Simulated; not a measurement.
# The perfect armchair BP nanoribbon (N = 3, H edges), part 2 of 3

What gap, if any, does the armchair BP nanoribbon (N = 3, H edges) have, and how does it change under strain?

DFT PBE, plane waves, PAW; relaxation of a wire's period (the session's first sound run).

So far. Step 2 (Relaxing the period): The cell's length comes to 5.629 Å with spin left out.

### 3. Bands of the perfect wire

This step: DFT PBE, plane waves, PAW; bands of a perfect wire.

At the relaxed period the bands are computed along the axis; those that cross an energy going forward count the channels that a perfect wire would open there.

Contents of input.yaml:

```yaml
crystal:
  lattice:
    - [12.612, 0.0, 0.0]
    - [0.0, 7.0, 0.0]
    - [0.0, 0.0, 5.6285223149]
  atoms:
    - { symbol: B, position: [0.372911681, 0.5, 0.002079164] }
    - { symbol: B, position: [0.627088319, 0.5, 0.002079164] }
    - { symbol: P, position: [0.378175616, 0.5, 0.32557481] }
    - { symbol: P, position: [0.621824384, 0.5, 0.32557481] }
    - { symbol: H, position: [0.281455133, 0.5, 0.451218403] }
    - { symbol: H, position: [0.718544867, 0.5, 0.451218403] }
    - { symbol: B, position: [0.5, 0.5, 0.505647872] }
    - { symbol: P, position: [0.5, 0.5, 0.839457499] }
    - { symbol: H, position: [0.289161723, 0.5, 0.902517589] }
    - { symbol: H, position: [0.710838277, 0.5, 0.902517589] }
kpoints:
  mp_grid: { grid: [1, 1, 15] }
  band_path: { path: ["Γ", Z], npoints: 90 }
scf:
  occupations: { method: fermi_dirac, width: 0.05 }
hamiltonian:
  xc: pbe
output:
  dos: { e_range: [-5, 4] }
  write_potential: true
  write_density: true
  volumetric_format: npy
```

The run is started by

```
$ dft run input.yaml --threads 4 --pin off --max-ram 16384MiB --backend cpu --events-out ev --progress --plain --runs-dir out
```

Numbers of over 12 decimals in the logs are rounded to 6 here.

Log:

```text
[...]
Crystal: 10 atoms, lattice volume = 496.908 Å³
Basis set: ecut = 420 eV, 9683 PW (Γ)
Bands: 24, of which v1, the nominal top of the filled ones, is band 14 counted from 1 (13 counted from 0)
Symmetry: 4 space group operations
[...]
k-points: 8 of 15 (time reversal used)
[...]
SCF iter   1: F=—  HF=-2797.739051 eV  |F-HF|=—  |Δ(HF+E_count)|=         —  Δρ=1.35e-3  dr2=1.96e-2  ethr=1.77e-3  ⟨swp⟩=10.0  Hψ=1463  notcnv=0  defer=6
[...]
SCF iter   7: F=-2797.754627 eV  HF=-2797.754627 eV  |F-HF|=2.14e-7  |Δ(HF+E_count)|=   1.69e-6  Δρ=2.68e-6  dr2=2.36e-8  ethr=3.57e-10  ⟨swp⟩=14.8  Hψ=1108  notcnv=0
SCF 1 converged in 7 iterations: F = -2797.754627 eV  dr2 = 2.36e-8
[...]
NSCF: frozen V_eff on 91 k-points
WARN: The output density's exchange-correlation potential varies sharply where the density is thin. Do not read a vacuum level from v_tot or v_xc, or from such a field of the output density. On a cell that repeats whose density bears no net charge and no dipole along the vacuum's axis use v_es (v_loc + v_h of the components); under efield.dipole_correction with no amplitude use v_es + v_field, which holds any externa [...]
SCF converged after 7 iterations
Free energy (F): -2797.754627 eV
[...]
Internal energy: -2797.754627 eV  (E = F + TS)
E sigma→0 (E₀):  -2797.754627 eV
Entropy (-TS):   -0.000000 eV (-0.000 meV/atom)
Fermi energy:    -2.230392 eV
[...]
--- Band table (eV; the first three rows and the last of 8) ---
  k-point 0: bands = [... 10 lower, -5.4126, -5.3984, -3.9450, -2.9597, -1.5027, 0.0036, 0.6770, 1.1008, ... 6 higher]
  k-point 1: bands = [... 10 lower, -5.4342, -5.4100, -3.9390, -3.0718, -1.3806, -0.0289, 0.6750, 1.1142, ... 6 higher]
  k-point 2: bands = [... 10 lower, -5.4960, -5.4538, -3.9219, -3.3333, -1.0893, -0.1183, 0.6603, 1.1543, ... 6 higher]
  k-point 7: bands = [... 10 lower, -6.0254, -5.2140, -4.7926, -3.7955, -0.6488, 0.5934, 0.7063, 0.9651, ... 6 higher]
```

It took 18 s on 4 threads of Arm Neoverse V1, shared host; peak memory 0.94 GiB; 69 s of CPU time.

Numbers from this step:

* band gap: 1.457 eV

The electronic bands at the labelled points (eV, zero at the Fermi level):

| point | band 11 | band 12 | band 13 | band 14 | band 15 | band 16 | band 17 | band 18 |
| --- | --- | --- | --- | --- | --- | --- | --- | --- |
| Γ | -3.18 | -3.17 | -1.71 | -0.73 | 0.73 | 2.23 | 2.91 | 3.33 |
| Z | -3.82 | -2.95 | -2.61 | -1.56 | 1.58 | 2.83 | 2.99 | 3.18 |

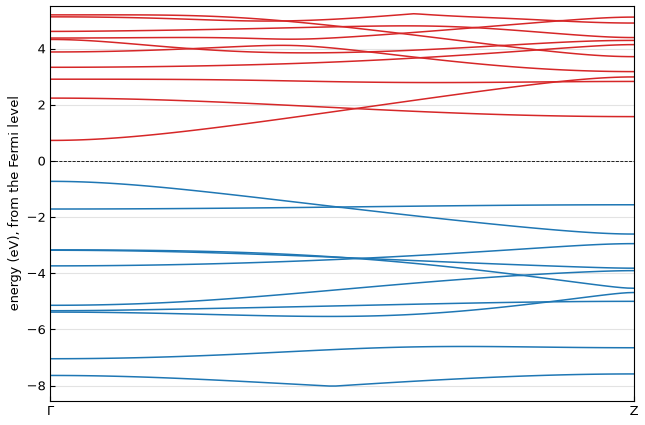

Electronic bands along the path; lines of filled and empty bands in two colours.

The gap is 1.46 eV, with spin left out.

The path shows a direct gap of 1.46 eV (valence top at Γ, conduction bottom at Γ).

### 4. At a strained period, period over the relaxed period 0.96, k-mesh 1×1×12

This step: DFT PBE, plane waves, PAW; relaxation at a fixed period.

The period is set to 0.96 times the relaxed one and the atoms relax within it: strain changes bond lengths and angles, which shifts the bands against each other. Against the first PBE run of this kind, the mesh along the wire has 12 points against 15.

The cell differs from the one that the last finished run ended in (c 5.629 → 5.403 Å).

input.yaml: that of step 3 with these lines changed.

```diff
@@ -4,3 +4,3 @@
     - [0.0, 7.0, 0.0]
-    - [0.0, 0.0, 5.6285223149]
+    - [0.0, 0.0, 5.4033814223]
   atoms:
@@ -17,3 +17,3 @@
 kpoints:
-  mp_grid: { grid: [1, 1, 15] }
+  mp_grid: { grid: [1, 1, 12] }
   band_path: { path: ["Γ", Z], npoints: 90 }
@@ -23,6 +23,6 @@
   xc: pbe
+relax:
+  max_steps: 40
+  f_tol: 0.02
 output:
-  dos: { e_range: [-5, 4] }
-  write_potential: true
-  write_density: true
-  volumetric_format: npy
+  stress: true
```

Log:

```text
Warning: output.stress: scf.convergence.dr2_threshold = 1e-7 eV (the SCF's general default) is looser than the 1e-9 eV advised for a printed stress (1e-10 eV for each atom of the cell: 10). What an SCF threshold leaves in a stress goes as its square root, and in the free energy as the threshold itself, and one threshold admits the most on a small cell: [figures from the program's tests cut] Every solve of this run an [...]
[...]
Crystal: 10 atoms, lattice volume = 477.032 Å³
Basis set: ecut = 420 eV, 9303 PW (Γ), exchange–correlation on 180×96×80 points (8 copies of the dense FFT grid, shifted against one another)
Bands: 24, of which v1, the nominal top of the filled ones, is band 14 counted from 1 (13 counted from 0)
Symmetry: 4 space group operations
[...]
k-points: 7 of 12 (time reversal used)
[...]
SCF iter   1: F=—  HF=-2797.500623 eV  |F-HF|=—  |Δ(HF+E_count)|=         —  Δρ=1.48e-3  dr2=2.47e-2  ethr=1.77e-3  ⟨swp⟩=10.1  Hψ=1292  notcnv=0  defer=8
[...]
SCF iter   6: F=-2797.513509 eV  HF=-2797.513508 eV  |F-HF|=1.59e-6  |Δ(HF+E_count)|=   4.36e-6  Δρ=9.22e-6  dr2=4.02e-7  ethr=2.81e-8  ⟨swp⟩=3.1  Hψ=611  notcnv=0
SCF 1 converged in 6 iterations: F = -2797.513509 eV  dr2 = 4.02e-7
[...]
relax step   1: F+E_penalty+E_count = -2797.51350919 eV  Δ(F+E_penalty+E_count) = +0.000e0 eV  max|allowed force component| = 1.085e0 eV/Å  Δτ_max = 0.0000 Å  (6 SCF iters, dr2 threshold 1.00e-5 eV, accepted)
[...]
SCF iter   5: F=-2797.606160 eV  HF=-2797.606163 eV  |F-HF|=3.25e-6  |Δ(HF+E_count)|=   3.65e-6  Δρ=3.10e-5  dr2=7.31e-6  ethr=2.63e-7  ⟨swp⟩=5.0  Hψ=550  notcnv=0
SCF 2 converged in 5 iterations: F = -2797.606160 eV  dr2 = 7.31e-6
[...]
relax step   2: F+E_penalty+E_count = -2797.60615959 eV  Δ(F+E_penalty+E_count) = -9.265e-2 eV  max|allowed force component| = 5.481e-1 eV/Å  Δτ_max = 0.0520 Å  (5 SCF iters, dr2 threshold 7.35e-5 eV, accepted)
SCF iter   1: F=—  HF=-2797.649642 eV  |F-HF|=—  |Δ(HF+E_count)|=         —  Δρ=3.43e-3  dr2=4.46e-2  ethr=1.89e-3  ⟨swp⟩=5.3  Hψ=537  notcnv=0  defer=24
[...]
SCF iter   5: F=-2797.639064 eV  HF=-2797.639069 eV  |F-HF|=4.87e-6  |Δ(HF+E_count)|=   3.86e-6  Δρ=2.99e-5  dr2=8.41e-6  ethr=6.71e-8  ⟨swp⟩=6.0  Hψ=569  notcnv=0
SCF 3 converged in 5 iterations: F = -2797.639064 eV  dr2 = 8.41e-6
[...]
relax step   3: F+E_penalty+E_count = -2797.63906398 eV  Δ(F+E_penalty+E_count) = -3.290e-2 eV  max|allowed force component| = 5.821e-2 eV/Å  Δτ_max = 0.0536 Å  (5 SCF iters, dr2 threshold 1.88e-5 eV, accepted)
SCF iter   1: F=—  HF=-2797.639350 eV  |F-HF|=—  |Δ(HF+E_count)|=         —  Δρ=1.32e-4  dr2=5.48e-5  ethr=1.64e-6  ⟨swp⟩=2.3  Hψ=416  notcnv=0  defer=22
[...]
SCF iter   4: F=-2797.639289 eV  HF=-2797.639289 eV  |F-HF|=8.66e-9  |Δ(HF+E_count)|=   4.12e-7  Δρ=4.09e-6  dr2=6.58e-8  ethr=3.57e-10  ⟨swp⟩=4.9  Hψ=704  notcnv=0
SCF 4 converged in 4 iterations: F = -2797.639289 eV  dr2 = 6.58e-8
relax step   4: F+E_penalty+E_count = -2797.63928878 eV  Δ(F+E_penalty+E_count) = -2.248e-4 eV  max|allowed force component| = 1.000e-2 eV/Å  Δτ_max = 0.0020 Å  (4 SCF iters, accepted)
[...]
the band table was solved once a step of the walk had ended and its energy, with any forces and stress, was formed, with the checks that follow a solve (1356 applications of the Hamiltonian). They found nothing against the state; the energy, forces and stress were not computed again (output.eigenvalues in the input reference)
[...]
SCF converged after 4 iterations
Free energy (F): -2797.639289 eV
[...]
Internal energy: -2797.639288 eV  (E = F + TS)
E sigma→0 (E₀):  -2797.639289 eV
Entropy (-TS):   -0.000000 eV (-0.000 meV/atom)
Fermi energy:    -2.008342 eV
[...]
--- Forces (eV/Å), atoms counted from 1 ---
  atom   1  B     -0.01000382     0.00000000    -0.00058158
  atom   2  B      0.01000382     0.00000000    -0.00058158
  atom   3  P     -0.00642432     0.00000000     0.00044904
  atom   4  P      0.00642432     0.00000000     0.00044904
  atom   5  H      0.00452975     0.00000000    -0.00356623
  atom   6  H     -0.00452975     0.00000000    -0.00356623
  atom   7  B      0.00000000     0.00000000    -0.00450893
  atom   8  P      0.00000000     0.00000000     0.00682018
  atom   9  H      0.00753494     0.00000000     0.00261246
  atom  10  H     -0.00753494     0.00000000     0.00261246
  max |Σ_I F_I| component: 1.39e-4 eV/Å
--- Stress (GPa, compression-positive) ---
       -0.002196       0.000000       0.000000
        0.000000       0.221143       0.000000
        0.000000       0.000000       1.912738
  P = ⅓ Tr σ = 0.7106 GPa (7.106 kbar)
--- Band table (eV; the first three rows and the last of 7) ---
  k-point 0: bands = [... 10 lower, -5.3336, -5.2327, -3.9493, -2.6853, -1.3316, 0.1855, 0.6673, 1.1591, ... 6 higher]
  k-point 1: bands = [... 10 lower, -5.3784, -5.2215, -3.9371, -2.8772, -1.1334, 0.1200, 0.6786, 1.1836, ... 6 higher]
  k-point 2: bands = [... 10 lower, -5.5011, -5.2267, -3.9028, -3.2760, -0.7159, -0.0493, 0.7001, 1.2561, ... 6 higher]
  k-point 6: bands = [... 10 lower, -5.8322, -5.0746, -4.7679, -3.7445, -0.6547, 0.8157, 0.9142, 1.3307, ... 6 higher]
--- Relaxed structure (4 steps of the walk, 4 accepted, 0 SCFs on fresh bases) ---
  F+E_penalty+E_count = -2797.63928878 eV   max|allowed force component| = 1.000e-2 eV/Å
  atoms:
    - { symbol: B, position: [0.369978, 0.5, -0.00328451] }
    - { symbol: B, position: [0.630022, 0.5, -0.00328451] }
    - { symbol: P, position: [0.375298, 0.5, 0.329879] }
    - { symbol: P, position: [0.624702, 0.5, 0.329879] }
    - { symbol: H, position: [0.281244, 0.5, 0.470495] }
    - { symbol: H, position: [0.718756, 0.5, 0.470495] }
    - { symbol: B, position: [0.5, 0.5, 0.502004] }
    - { symbol: P, position: [0.5, 0.5, 0.843011] }
    - { symbol: H, position: [0.288470, 0.5, 0.884346] }
    - { symbol: H, position: [0.711530, 0.5, 0.884346] }
```

Run time: 20 s. Hardware: 4 threads; peak memory 0.97 GiB.

The steps of the relaxation:

| step | energy less that of the first step (eV) | largest force component (eV/Å) |
| --- | --- | --- |
| 1 | 0.0000 | 1.0847 |
| 2 | -0.0927 | 0.5481 |
| 3 | -0.1256 | 0.0582 |
| 4 | -0.1258 | 0.0100 |

The run keeps the 4 symmetry operations that it works with, so distortions that break them were not tested.

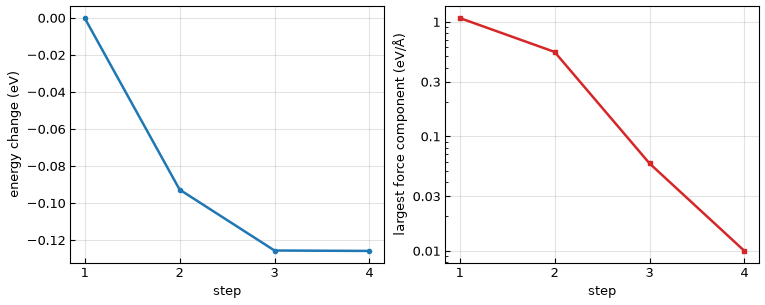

Energy and largest force along the relaxation.

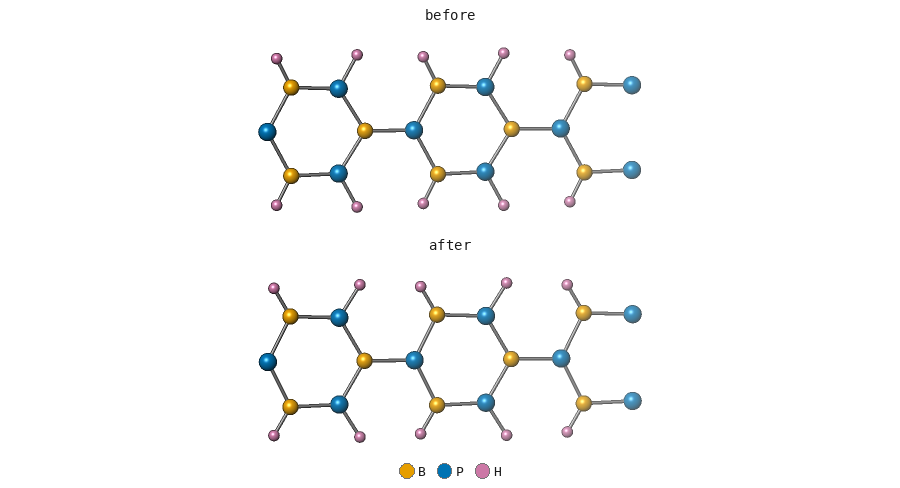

Before and after, at one scale.

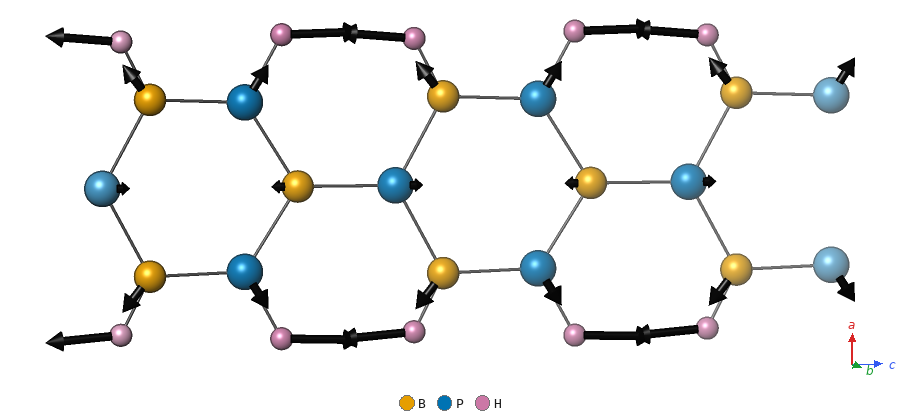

Displacements in the relaxation, exaggerated; the longest in the cell stands for 0.10 Å. 1×1×2 cells are drawn. Some periodic images of atoms are drawn too.

The atoms that moved most (Å):

| atom | dx | dy | dz | length |
| --- | --- | --- | --- | --- |
| H6 | 0.003 | 0.000 | 0.104 | 0.104 |
| H5 | -0.003 | 0.000 | 0.104 | 0.104 |
| H9 | -0.009 | 0.000 | -0.098 | 0.099 |
| H10 | 0.009 | 0.000 | -0.098 | 0.099 |
| B2 | 0.037 | 0.000 | -0.029 | 0.047 |
| B1 | -0.037 | 0.000 | -0.029 | 0.047 |
| P3 | -0.036 | 0.000 | 0.023 | 0.043 |
| P4 | 0.036 | 0.000 | 0.023 | 0.043 |

The relaxed structure:

```xyz
10
Lattice="12.6120 0.0000 0.0000 0.0000 7.0000 0.0000 0.0000 0.0000 5.4034" Properties=species:S:1:pos:R:3
B     4.6662    3.5000   -0.0177
B     7.9458    3.5000   -0.0177
P     4.7333    3.5000    1.7825
P     7.8787    3.5000    1.7825
H     3.5471    3.5000    2.5423
H     9.0649    3.5000    2.5423
B     6.3060    3.5000    2.7125
P     6.3060    3.5000    4.5551
H     3.6382    3.5000    4.7785
H     8.9738    3.5000    4.7785
```

This step gave:

- band gap: 1.354 eV

Electronic bands along the path, in eV, zero at the Fermi level:

| point | band 11 | band 12 | band 13 | band 14 | band 15 | band 16 | band 17 | band 18 |
| --- | --- | --- | --- | --- | --- | --- | --- | --- |
| Γ | -3.33 | -3.22 | -1.94 | -0.68 | 0.68 | 2.19 | 2.68 | 3.17 |
| Z | -3.82 | -3.07 | -2.76 | -1.74 | 1.35 | 2.82 | 2.92 | 3.34 |

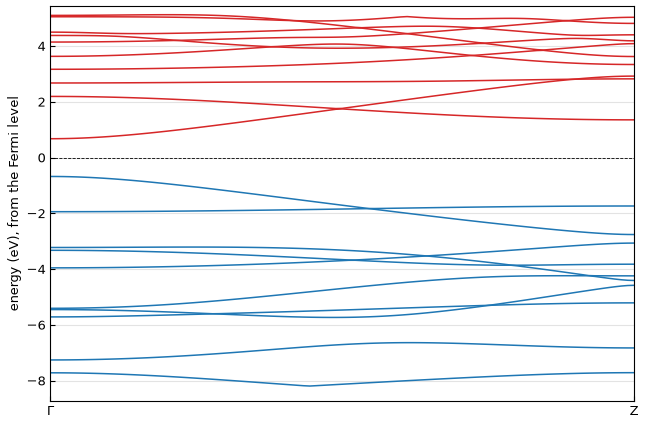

Electronic bands along the path; lines of filled and empty bands in two colours.

The gap is 1.35 eV, against 1.46 eV under PBE at the relaxed period.

### 5. Strain along the wire, period over the relaxed period 0.98, k-mesh 1×1×11

The period is set to 0.98 times the relaxed one and the atoms relax within it: strain changes bond lengths and angles, which shifts the bands against each other. Against the first PBE run of this kind, the mesh along the wire has 11 points against 15.

The cell differs from the one that the last finished run ended in (c 5.403 → 5.516 Å).

input.yaml: that of step 4 with these lines changed.

```diff
@@ -4,3 +4,3 @@
     - [0.0, 7.0, 0.0]
-    - [0.0, 0.0, 5.4033814223]
+    - [0.0, 0.0, 5.5159518686]
   atoms:
@@ -17,3 +17,3 @@
 kpoints:
-  mp_grid: { grid: [1, 1, 12] }
+  mp_grid: { grid: [1, 1, 11] }
   band_path: { path: ["Γ", Z], npoints: 90 }
```

Log:

```text
[...]
Crystal: 10 atoms, lattice volume = 486.970 Å³
Basis set: ecut = 420 eV, 9479 PW (Γ), exchange–correlation on 180×96×80 points (8 copies of the dense FFT grid, shifted against one another)
Bands: 24, of which v1, the nominal top of the filled ones, is band 14 counted from 1 (13 counted from 0)
Symmetry: 4 space group operations
[...]
- { symbol: B, position: [0.628548, 0.5, -0.000579778] }
    - { symbol: P, position: [0.376748, 0.5, 0.327622] }
    - { symbol: P, position: [0.623252, 0.5, 0.327622] }
    - { symbol: H, position: [0.281355, 0.5, 0.460870] }
    - { symbol: H, position: [0.718645, 0.5, 0.460870] }
    - { symbol: B, position: [0.500000, 0.5, 0.503916] }
    - { symbol: P, position: [0.500000, 0.5, 0.841077] }
    - { symbol: H, position: [0.288748, 0.5, 0.893534] }
    - { symbol: H, position: [0.711252, 0.5, 0.893534] }
[key lines of the parts left out:]
SCF converged after 3 iterations
Free energy (F): -2797.726264 eV
Fermi energy:    -2.123123 eV
P = ⅓ Tr σ = 0.3752 GPa (3.752 kbar)
```

Run time: 20 s. Hardware: 4 threads; peak memory 0.98 GiB.

The steps of the relaxation:

| step | energy less that of the first step (eV) | largest force component (eV/Å) |
| --- | --- | --- |
| 1 | 0.0000 | 0.4813 |
| 2 | -0.0220 | 0.2455 |
| 3 | -0.0294 | 0.0163 |
| 4 | -0.0294 | 0.0167 |

The run keeps the 4 symmetry operations that it works with, so distortions that break them were not tested.

The atoms that moved most (Å):

| atom | dx | dy | dz | length |
| --- | --- | --- | --- | --- |
| H5 | -0.001 | 0.000 | 0.053 | 0.053 |
| H6 | 0.001 | 0.000 | 0.053 | 0.053 |
| H10 | 0.005 | 0.000 | -0.050 | 0.050 |
| H9 | -0.005 | 0.000 | -0.050 | 0.050 |
| B2 | 0.018 | 0.000 | -0.015 | 0.024 |
| B1 | -0.018 | 0.000 | -0.015 | 0.024 |
| P3 | -0.018 | 0.000 | 0.011 | 0.021 |
| P4 | 0.018 | 0.000 | 0.011 | 0.021 |

The relaxed structure:

```xyz
10
Lattice="12.6120 0.0000 0.0000 0.0000 7.0000 0.0000 0.0000 0.0000 5.5160" Properties=species:S:1:pos:R:3
B     4.6848    3.5000   -0.0032
B     7.9272    3.5000   -0.0032
P     4.7515    3.5000    1.8071
P     7.8605    3.5000    1.8071
H     3.5485    3.5000    2.5421
H     9.0635    3.5000    2.5421
B     6.3060    3.5000    2.7796
P     6.3060    3.5000    4.6393
H     3.6417    3.5000    4.9287
H     8.9703    3.5000    4.9287
```

The gap is 1.41 eV, against 1.46 eV under PBE at the relaxed period.

(Continued in part 3 of 3.)

[Logs are printed without paths, hosts, clocks, repeated set-up lines and the standing remarks that a program may print on its own settings, such as how far it seeks lower states.]

[Hosts, paths, dates, database ids (printed as entryN), source tags and the programs' standing remarks are cut or masked in the printed files.]
